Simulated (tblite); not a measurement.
## Geometry relaxation, with input and output: C2H7FNSi (part 1 of 3)

System: C2H7FNSi, multiplicity 2.
Method: GFN2-xTB geometry optimisation, gas phase (tblite 0.8.0).

It belongs to a series of runs on one base structure; here: H added to sp2 C.

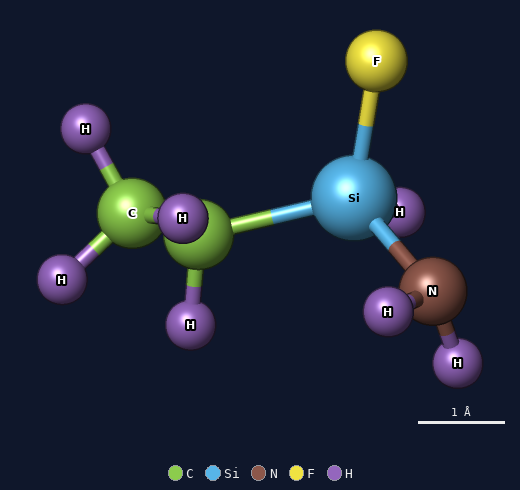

Fig. 1: The input geometry (ball-and-stick view, seen at a tilt).

**Input file**
```
{"job": {"kind": "relax", "xc": "GFN2-xTB", "basis": "xTB"}, "charge": 0, "multiplicity": 2}
C     -1.722500     0.028800     0.100500
C     -0.647800    -0.055800    -0.934400
Si     1.004400     0.598700    -0.370800
N      1.797700    -0.403700     0.847200
F      0.924800     2.195100     0.166600
H     -2.417300    -0.847800    -0.036600
H     -1.360900     0.006400     1.130000
H     -2.373300     0.933500    -0.046000
H     -0.515100    -1.100200    -1.273600
H      1.867600     0.566900    -1.563600
H      2.321500    -1.172900     0.381000
H      1.122200    -0.749600     1.573700
```

The first line tells a small driver script what to run in tblite; the rest is the geometry in Å.

Hardware: 1 CPU thread, shared host.

Run as:
```bash
OMP_NUM_THREADS=1 python <driver script> task.json out
```

**The program's output**
```
step      E/eV     max force
  0    -468.16182    2.160
  1    -468.38770    1.429
  2    -468.52206    0.839
  3    -468.57264    0.623
  4    -468.61115    0.478
  5    -468.63385    0.497
  6    -468.67676    0.424
  7    -468.70134    0.362
  8    -468.72301    0.405
  9    -468.74347    0.434
 10    -468.76026    0.336
 11    -468.77226    0.274
 12    -468.78065    0.210
 13    -468.78805    0.253
 14    -468.79676    0.314
 15    -468.80597    0.260
 16    -468.81383    0.227
 17    -468.82051    0.209
 18    -468.82804    0.360
 19    -468.83553    0.365
 20    -468.84444    0.321
 21    -468.85306    0.195
 22    -468.85819    0.194
 23    -468.86319    0.216
 24    -468.86653    0.162
 25    -468.86857    0.098
 26    -468.87020    0.131
 27    -468.87198    0.143
 28    -468.87331    0.090
 29    -468.87410    0.068
 30    -468.87474    0.064
 31    -468.87558    0.110
 32    -468.87656    0.093
 33    -468.87731    0.065
 34    -468.87779    0.049
 35    -468.87828    0.090
 36    -468.87920    0.148
 37    -468.88091    0.185
 38    -468.88317    0.170
 39    -468.88494    0.106
 40    -468.88627    0.078
 41    -468.88740    0.114
 42    -468.88884    0.138
 43    -468.89043    0.195
 44    -468.89201    0.110
 45    -468.89356    0.156
 46    -468.89537    0.085
 47    -468.89688    0.088
 48    -468.89829    0.078
 49    -468.89884    0.080
 50    -468.89930    0.105
 51    -468.89977    0.063
 52    -468.90047    0.082
 53    -468.90176    0.093
 54    -468.90246    0.076
 55    -468.90338    0.075
 56    -468.90400    0.064
 57    -468.90460    0.079
 58    -468.90520    0.071
 59    -468.90584    0.072
 60    -468.90649    0.095
 61    -468.90720    0.091
 62    -468.90823    0.116
 63    -468.90925    0.100
 64    -468.91013    0.123
 65    -468.91086    0.073
 66    -468.91156    0.073
 67    -468.91200    0.063
 68    -468.91234    0.065
 69    -468.91265    0.059
 70    -468.91296    0.046
 71    -468.91326    0.057
 72    -468.91356    0.059
 73    -468.91392    0.062
 74    -468.91443    0.091
 75    -468.91508    0.080
 76    -468.91533    0.187
 77    -468.91603    0.049
 78    -468.91631    0.032
 79    -468.91661    0.081
 80    -468.91676    0.043
 81    -468.91697    0.048
 82    -468.91728    0.083
 83    -468.91773    0.047
 84    -468.91821    0.049
 85    -468.90158    0.716
 86    -468.91885    0.120
 87    -468.91925    0.053
 88    -468.92054    0.147
 89    -468.92119    0.094
 90    -468.92169    0.078
 91    -468.92180    0.128
 92    -468.92213    0.026
 93    -468.92231    0.040
 94    -468.92256    0.052
 95    -468.92315    0.067
 96    -468.92380    0.080
 97    -468.92442    0.075
 98    -468.92400    0.109
 99    -468.92465    0.035
100    -468.92472    0.035
101    -468.92483    0.031
102    -468.92506    0.042
103    -468.92533    0.042
104    -468.92585    0.056
105    -468.92646    0.054
106    -468.92745    0.062
107    -468.92848    0.119
108    -468.92216    0.351
109    -468.92988    0.090
110    -468.93072    0.110
111    -468.92029    0.929
112    -468.93189    0.055
113    -468.93259    0.047
114    -468.93333    0.351
115    -468.93427    0.075
116    -468.93480    0.090
117    -468.93523    0.332
118    -468.93647    0.079
119    -468.93720    0.057
120    -468.93236    0.575
121    -468.93921    0.086
122    -468.94029    0.079
123    -468.91218    1.060
124    -468.94112    0.069
125    -468.94172    0.059
126    -468.93911    0.471
127    -468.94277    0.032
128    -468.94321    0.054
129    -468.94342    0.154
130    -468.94373    0.094
131    -468.94388    0.070
132    -468.94433    0.041
133    -468.94442    0.046
134    -468.94449    0.039
135    -468.94465    0.034
136    -468.94476    0.034
137    -468.94487    0.033
138    -468.94498    0.028
139    -468.94512    0.028
140    -468.94527    0.035
141    -468.94546    0.041
142    -468.94564    0.039
143    -468.94580    0.043
144    -468.94597    0.050
145    -468.94620    0.059
146    -468.94656    0.060
147    -468.94727    0.068
148    -468.94836    0.084
149    -468.94944    0.097
150    -468.95099    0.099
151    -468.95218    0.132
152    -468.95330    0.092
153    -468.95408    0.054
154    -468.95494    0.073
155    -468.95526    0.062
156    -468.95556    0.040
157    -468.95583    0.040
158    -468.95597    0.044
159    -468.95613    0.025
160    -468.95623    0.038
161    -468.95627    0.025
162    -468.95630    0.017
163    -468.95632    0.011
164    -468.95633    0.015
165    -468.95634    0.009
```

**Trajectory as extended XYZ (Å, eV, eV/Å), 39 of the 166 frames kept, from step=0 to step=165**
```
12
Properties=species:S:1:pos:R:3:forces:R:3 step=0 energy=-468.16182
C    -1.7225    0.0288    0.1005   -1.9060  -0.5060  -0.8820
C    -0.6478   -0.0558   -0.9344    0.5970  -0.7910   1.4600
Si    1.0044    0.5987   -0.3708    0.7510   1.2680  -0.4120
N     1.7977   -0.4037    0.8472   -0.9320  -0.4190  -0.2380
F     0.9248    2.1951    0.1666    0.0390  -1.7500  -0.3800
H    -2.4173   -0.8478   -0.0366    0.4560   0.7440   0.3120
H    -1.3609    0.0064    1.1300   -0.0280   0.2310  -0.1410
H    -2.3733    0.9335   -0.0460    0.7800  -0.5600   0.2790
H    -0.5151   -1.1002   -1.2736   -0.3200   0.6840  -0.3950
H     1.8676    0.5669   -1.5636    0.0000   0.2270   0.3830
H     2.3215   -1.1729    0.3810   -0.6800   0.6930   0.9340
H     1.1222   -0.7496    1.5737    1.2440   0.1780  -0.9210
12
Properties=species:S:1:pos:R:3:forces:R:3 step=4 energy=-468.61115
C    -1.7687    0.0071    0.0871   -0.1440  -0.0850   0.0820
C    -0.6049   -0.1045   -0.8157   -0.1740  -0.3140  -0.0660
Si    1.0333    0.6176   -0.4095   -0.0340   0.0390  -0.1680
N     1.7518   -0.3821    0.8014    0.2580  -0.1480   0.2470
F     0.9265    2.1131    0.1608   -0.0070   0.0160   0.1120
H    -2.4353   -0.8421   -0.0236   -0.1870   0.0100   0.0080
H    -1.3870    0.0250    1.1024   -0.1710   0.0570   0.4110
H    -2.3390    0.9269   -0.0379    0.0610   0.0750  -0.1320
H    -0.5400   -1.0582   -1.3203   -0.1290   0.0650  -0.3430
H     1.8918    0.5928   -1.5555    0.3550   0.1770  -0.2660
H     2.2930   -1.1471    0.4393    0.2230  -0.0570   0.0080
H     1.1797   -0.7493    1.5454   -0.0490   0.1650   0.1070
12
Properties=species:S:1:pos:R:3:forces:R:3 step=9 energy=-468.74347
C    -1.7969   -0.0212    0.1264    0.3400   0.0330  -0.0650
C    -0.6053   -0.2021   -0.7545    0.1180   0.1940   0.0160
Si    1.0585    0.5811   -0.4584   -0.0370  -0.3080   0.1000
N     1.7972   -0.3750    0.8030    0.0690   0.0980  -0.1430
F     0.9229    2.0573    0.1830   -0.0450  -0.1160  -0.0780
H    -2.5130   -0.8302   -0.0031   -0.0120   0.0590   0.0730
H    -1.4861    0.0465    1.1785   -0.1120  -0.0860  -0.1910
H    -2.2965    0.9308   -0.0815    0.0210  -0.0600  -0.0850
H    -0.6195   -1.0176   -1.4656   -0.2580   0.0880   0.0190
H     1.9868    0.6710   -1.5956   -0.2910   0.0260   0.3210
H     2.3517   -1.1517    0.4840    0.0970  -0.0310   0.0890
H     1.2015   -0.6896    1.5575    0.1120   0.1020  -0.0550
12
Properties=species:S:1:pos:R:3:forces:R:3 step=13 energy=-468.78805
C    -1.7797   -0.0251    0.1257   -0.2480   0.0370  -0.0330
C    -0.6002   -0.2169   -0.7536   -0.1620  -0.1460  -0.0350
Si    1.0602    0.5356   -0.4524   -0.0490   0.0760   0.0530
N     1.8388   -0.3724    0.7969    0.0960  -0.0600   0.0970
F     0.9097    2.0144    0.1760   -0.1050   0.0010   0.0400
H    -2.5291   -0.8086    0.0128    0.0800  -0.0610  -0.1030
H    -1.5286    0.0401    1.1853    0.2010   0.0490  -0.0260
H    -2.2740    0.9207   -0.1148    0.0160   0.0890  -0.0210
H    -0.6950   -0.9833   -1.5109   -0.0670   0.1070  -0.0180
H     1.9706    0.7011   -1.5610    0.0160  -0.0400  -0.1250
H     2.3966   -1.1599    0.5143    0.0690  -0.0270   0.0680
H     1.2320   -0.6463    1.5558    0.1540  -0.0250   0.1050
12
Properties=species:S:1:pos:R:3:forces:R:3 step=17 energy=-468.82051
C    -1.8042   -0.0208    0.1200    0.1330  -0.0080   0.0090
C    -0.6211   -0.2660   -0.7381    0.0910   0.1290  -0.0790
Si    1.0503    0.4875   -0.4435    0.0880  -0.0340   0.0400
N     1.8997   -0.3719    0.8024   -0.0930  -0.0240   0.0030
F     0.8612    1.9663    0.1858   -0.1130  -0.0630   0.0640
H    -2.5433   -0.8108    0.0013   -0.0990   0.0920   0.0010
H    -1.5253    0.0518    1.1719   -0.0090   0.0740  -0.0070
H    -2.2513    0.9407   -0.1546   -0.1090  -0.0650   0.0600
H    -0.7985   -0.9142   -1.5781    0.0620  -0.0550  -0.1380
H     1.9543    0.7213   -1.5545   -0.0880  -0.1210  -0.0450
H     2.4622   -1.1740    0.5704    0.0230   0.0740  -0.0830
H     1.3171   -0.6108    1.5908    0.1150   0.0020   0.1740
12
Properties=species:S:1:pos:R:3:forces:R:3 step=22 energy=-468.85819
C    -1.7939   -0.0079    0.0994   -0.1510   0.0210  -0.0400
C    -0.6283   -0.2433   -0.7819   -0.1420  -0.1090  -0.0760
Si    1.0445    0.4588   -0.4131   -0.0400  -0.0110   0.0060
N     1.9128   -0.3869    0.8229   -0.0050  -0.0010   0.0210
F     0.7854    1.9284    0.2157    0.0270  -0.0900   0.0650
H    -2.5499   -0.7876   -0.0125    0.0660   0.0200   0.0980
H    -1.4869    0.0791    1.1409   -0.0600  -0.0180   0.0220
H    -2.2816    0.9415   -0.1526    0.0490   0.0090  -0.0200
H    -0.8231   -0.8859   -1.6298    0.1300   0.0980   0.0050
H     1.8944    0.6676   -1.5661    0.0760  -0.0400  -0.0100
H     2.5061   -1.1611    0.5716   -0.0400   0.0660  -0.0150
H     1.4217   -0.6033    1.6794    0.0900   0.0560  -0.0560
12
Properties=species:S:1:pos:R:3:forces:R:3 step=26 energy=-468.87020
C    -1.8072   -0.0051    0.0916    0.0180  -0.0080   0.0130
C    -0.6460   -0.2720   -0.7898    0.0390   0.0950   0.0810
Si    1.0348    0.4193   -0.4120   -0.0310  -0.0110   0.0020
N     1.9361   -0.3843    0.8246    0.0250   0.0100  -0.0510
F     0.7502    1.8710    0.2449    0.0160   0.0110   0.0550
H    -2.5688   -0.7759    0.0036   -0.0690  -0.0600  -0.0040
H    -1.5058    0.0913    1.1345    0.0230  -0.0080  -0.0220
H    -2.2742    0.9484   -0.1749   -0.0160   0.0240  -0.0560
H    -0.8502   -0.8318   -1.6876    0.0050  -0.0310  -0.0230
H     1.8894    0.6560   -1.5638   -0.0100  -0.0680   0.0710
H     2.5424   -1.1496    0.5885    0.0210  -0.0290  -0.0730
H     1.5005   -0.5679    1.7145   -0.0230   0.0750   0.0070
12
Properties=species:S:1:pos:R:3:forces:R:3 step=30 energy=-468.87474
C    -1.8149   -0.0039    0.0877   -0.0220  -0.0090  -0.0160
C    -0.6520   -0.2602   -0.7924   -0.0150  -0.0540  -0.0310
Si    1.0264    0.4158   -0.4038    0.0230   0.0540   0.0200
N     1.9417   -0.3852    0.8193    0.0330   0.0000  -0.0190
F     0.7464    1.8618    0.2670    0.0160   0.0270   0.0390
H    -2.5766   -0.7804    0.0085    0.0130   0.0310  -0.0270
H    -1.5015    0.0927    1.1267   -0.0340   0.0280   0.0010
H    -2.2799    0.9508   -0.1865   -0.0310  -0.0510   0.0120
H    -0.8399   -0.8257   -1.6927   -0.0300   0.0030   0.0350
H     1.8850    0.6289   -1.5513    0.0320  -0.0100  -0.0190
H     2.5469   -1.1485    0.5712   -0.0330  -0.0240   0.0190
H     1.5195   -0.5465    1.7203    0.0480   0.0050  -0.0140
12
Properties=species:S:1:pos:R:3:forces:R:3 step=35 energy=-468.87828
C    -1.8244   -0.0062    0.0821    0.0280   0.0140   0.0060
C    -0.6557   -0.2682   -0.7905    0.0250   0.0690   0.0520
Si    1.0245    0.4178   -0.3971   -0.0150  -0.0470  -0.0230
N     1.9617   -0.3816    0.8097    0.0080   0.0090   0.0030
F     0.7457    1.8528    0.2998    0.0120  -0.0160  -0.0190
H    -2.5878   -0.7793    0.0038    0.0150  -0.0360  -0.0150
H    -1.5176    0.1042    1.1215   -0.0330  -0.0010   0.0020
H    -2.2936    0.9417   -0.2016   -0.0300   0.0200  -0.0230
H    -0.8536   -0.8133   -1.7000    0.0150  -0.0230   0.0040
H     1.8921    0.6103   -1.5443   -0.0260   0.0400  -0.0030
H     2.5477   -1.1605    0.5669   -0.0210  -0.0370  -0.0280
H     1.5622   -0.5185    1.7237    0.0200   0.0080   0.0450
12
Properties=species:S:1:pos:R:3:forces:R:3 step=39 energy=-468.88494
C    -1.8485    0.0059    0.0707    0.0060  -0.0520  -0.0190
C    -0.6611   -0.2467   -0.7805    0.0050   0.0360   0.0600
Si    1.0286    0.4111   -0.3814   -0.0310  -0.0050  -0.0020
N     2.0059   -0.3779    0.7995    0.0190  -0.0920  -0.0500
F     0.7626    1.8287    0.3489   -0.0040   0.0620  -0.0180
H    -2.5762   -0.8007   -0.0223   -0.0370   0.0100   0.0330
H    -1.5718    0.1278    1.1186   -0.0240   0.0580  -0.0760
H    -2.3500    0.9304   -0.2430    0.0450  -0.0490   0.0370
H    -0.8551   -0.8085   -1.6815    0.0620  -0.0010  -0.0160
H     1.8862    0.5995   -1.5379   -0.0430   0.0570  -0.0130
H     2.5081   -1.2080    0.5376    0.0160  -0.0550   0.0110
H     1.6725   -0.4622    1.7454   -0.0140   0.0320   0.0530
12
Properties=species:S:1:pos:R:3:forces:R:3 step=43 energy=-468.89043
C    -1.8570    0.0001    0.0681   -0.0260   0.0190   0.0050
C    -0.6553   -0.2318   -0.7635    0.0120  -0.0830  -0.0670
Si    1.0353    0.4244   -0.3789    0.0370   0.0350   0.0580
N     2.0124   -0.3940    0.7872   -0.0770  -0.0480   0.0880
F     0.7906    1.8491    0.3482    0.0120  -0.0080  -0.0040
H    -2.5718   -0.8165   -0.0287   -0.0280  -0.0070   0.0310
H    -1.6040    0.1459    1.1153    0.0500  -0.0090   0.0590
H    -2.3673    0.9156   -0.2477   -0.0220   0.0250  -0.0690
H    -0.8236   -0.8249   -1.6513    0.0400   0.0230   0.0010
H     1.8805    0.6272   -1.5436   -0.0510   0.0290   0.0090
H     2.4734   -1.2495    0.5241   -0.0410   0.0240   0.0610
H     1.6879   -0.4463    1.7446    0.0930  -0.0010  -0.1710
12
Properties=species:S:1:pos:R:3:forces:R:3 step=48 energy=-468.89829
C    -1.8858    0.0042    0.0501    0.0010  -0.0050   0.0120
C    -0.6589   -0.2391   -0.7453   -0.0420   0.0140   0.0090
Si    1.0335    0.4106   -0.3470   -0.0430   0.0140  -0.0170
N     2.0477   -0.4231    0.7684    0.0000   0.0230  -0.0270
F     0.8005    1.8236    0.4035    0.0170  -0.0040   0.0440
H    -2.5865   -0.8303   -0.0284    0.0400   0.0300   0.0150
H    -1.6553    0.1893    1.0981    0.0180   0.0130  -0.0190
H    -2.4133    0.8941   -0.3174    0.0560  -0.0480  -0.0240
H    -0.8087   -0.7930   -1.6600   -0.0120  -0.0360  -0.0150
H     1.8349    0.6497   -1.5340   -0.0010   0.0310  -0.0290
H     2.4376   -1.3178    0.5318   -0.0170  -0.0360  -0.0070
H     1.8554   -0.3690    1.7540   -0.0170   0.0030   0.0580
12
Properties=species:S:1:pos:R:3:forces:R:3 step=52 energy=-468.90047
C    -1.8930    0.0043    0.0473    0.0240  -0.0180  -0.0190
C    -0.6587   -0.2370   -0.7337    0.0430  -0.0020  -0.0380
Si    1.0321    0.4182   -0.3402    0.0240   0.0000  -0.0040
N     2.0531   -0.4356    0.7561   -0.0320   0.0680   0.0340
F     0.8230    1.8269    0.4255   -0.0020  -0.0290   0.0390
H    -2.5815   -0.8372   -0.0268   -0.0160  -0.0540   0.0240
H    -1.6762    0.2073    1.0935    0.0250   0.0400   0.0070
H    -2.4269    0.8758   -0.3468    0.0200   0.0360  -0.0130
H    -0.7916   -0.8006   -1.6462   -0.0410  -0.0230   0.0100
H     1.8183    0.6757   -1.5362   -0.0140   0.0180   0.0020
H     2.3983   -1.3514    0.5331   -0.0150  -0.0470  -0.0360
H     1.9043   -0.3473    1.7484   -0.0150   0.0120  -0.0070
12
Properties=species:S:1:pos:R:3:forces:R:3 step=56 energy=-468.90400
C    -1.8877    0.0003    0.0430   -0.0040   0.0280  -0.0020
C    -0.6519   -0.2377   -0.7368   -0.0140  -0.0540   0.0190
Si    1.0319    0.4302   -0.3385    0.0050  -0.0130   0.0070
N     2.0469   -0.4411    0.7486    0.0190  -0.0190   0.0090
F     0.8426    1.8215    0.4626   -0.0470  -0.0150   0.0030
H    -2.5717   -0.8500   -0.0101    0.0490   0.0380   0.0160
H    -1.6735    0.2346    1.0846    0.0150   0.0140  -0.0350
H    -2.4186    0.8621   -0.3778   -0.0400  -0.0060   0.0260
H    -0.7897   -0.8241   -1.6341    0.0240  -0.0010  -0.0110
H     1.7964    0.7111   -1.5423    0.0240   0.0210   0.0070
H     2.3453   -1.3753    0.5315   -0.0070  -0.0240  -0.0240
H     1.9312   -0.3323    1.7432   -0.0250   0.0310  -0.0160
12
Properties=species:S:1:pos:R:3:forces:R:3 step=61 energy=-468.90720
C    -1.8853    0.0072    0.0334    0.0510  -0.0150   0.0160
C    -0.6462   -0.2609   -0.7306    0.0250   0.0870  -0.0010
Si    1.0306    0.4276   -0.3302   -0.0290  -0.0260  -0.0250
N     2.0500   -0.4589    0.7388    0.0060   0.0170  -0.0740
F     0.8354    1.7982    0.5048   -0.0540  -0.0030  -0.0050
H    -2.5562   -0.8515    0.0153   -0.0420  -0.0310   0.0040
H    -1.6686    0.2768    1.0642    0.0130   0.0380   0.0140
H    -2.4300    0.8461   -0.4134   -0.0100  -0.0010  -0.0150
H    -0.7797   -0.8331   -1.6373   -0.0030  -0.0270   0.0060
H     1.7714    0.7581   -1.5382    0.0340   0.0090   0.0330
H     2.2940   -1.4120    0.5374    0.0080  -0.0250   0.0320
H     1.9859   -0.2982    1.7299    0.0010  -0.0230   0.0140
12
Properties=species:S:1:pos:R:3:forces:R:3 step=65 energy=-468.91086
C    -1.8665    0.0132    0.0357   -0.0540  -0.0010  -0.0110
C    -0.6394   -0.2636   -0.7422   -0.0350   0.0190  -0.0210
Si    1.0286    0.4294   -0.3405    0.0320   0.0290   0.0080
N     2.0498   -0.4661    0.7203   -0.0010   0.0070   0.0730
F     0.8005    1.7769    0.5248   -0.0310   0.0040  -0.0080
H    -2.5314   -0.8526    0.0429   -0.0040   0.0170   0.0660
H    -1.6356    0.3192    1.0548   -0.0120  -0.0260  -0.0360
H    -2.4294    0.8345   -0.4238    0.0100  -0.0130  -0.0170
H    -0.7774   -0.8676   -1.6276    0.0000   0.0030   0.0160
H     1.7812    0.8047   -1.5241    0.0470   0.0110  -0.0220
H     2.2536   -1.4336    0.5429    0.0170  -0.0170  -0.0090
H     1.9674   -0.2950    1.7107    0.0310  -0.0340  -0.0400
12
Properties=species:S:1:pos:R:3:forces:R:3 step=69 energy=-468.91265
C    -1.8695    0.0169    0.0318    0.0200   0.0020  -0.0040
C    -0.6435   -0.2607   -0.7500    0.0180   0.0000   0.0080
Si    1.0285    0.4259   -0.3393    0.0010  -0.0100  -0.0030
N     2.0539   -0.4700    0.7201   -0.0130  -0.0470  -0.0200
F     0.7723    1.7619    0.5358    0.0080   0.0160  -0.0060
H    -2.5331   -0.8484    0.0637    0.0010  -0.0170   0.0070
H    -1.6285    0.3323    1.0449   -0.0180   0.0170  -0.0140
H    -2.4357    0.8304   -0.4352   -0.0110  -0.0020  -0.0090
H    -0.7773   -0.8665   -1.6346   -0.0240  -0.0020   0.0130
H     1.7900    0.8103   -1.5181    0.0050   0.0040   0.0290
H     2.2554   -1.4403    0.5456   -0.0010   0.0590  -0.0010
H     1.9886   -0.2925    1.7094    0.0130  -0.0200   0.0000
12
Properties=species:S:1:pos:R:3:forces:R:3 step=74 energy=-468.91443
C    -1.8730    0.0221    0.0227   -0.0400   0.0020   0.0220
C    -0.6364   -0.2581   -0.7396   -0.0350  -0.0170  -0.0110
Si    1.0315    0.4375   -0.3326   -0.0210   0.0210   0.0210
N     2.0517   -0.4936    0.6996   -0.0020   0.0530   0.0740
F     0.7789    1.7599    0.5662    0.0130  -0.0220  -0.0170
H    -2.5124   -0.8609    0.0917    0.0160   0.0060  -0.0150
H    -1.6493    0.3835    1.0228    0.0040   0.0520   0.0170
H    -2.4629    0.7971   -0.4816    0.0180  -0.0290   0.0010
H    -0.7675   -0.8915   -1.6044    0.0270  -0.0050  -0.0310
H     1.7907    0.8629   -1.4990   -0.0060  -0.0070   0.0130
H     2.1940   -1.4750    0.5422    0.0180  -0.0220  -0.0190
H     2.0558   -0.2845    1.6860    0.0080  -0.0330  -0.0560
```

Timing: the GFN2-xTB geometry optimisation behind this (12 atoms in its input) needed 1.1 s of wall time on one thread of Arm Neoverse N1, with a peak memory of 0.17 GiB. The machine was shared, so the time is rough.
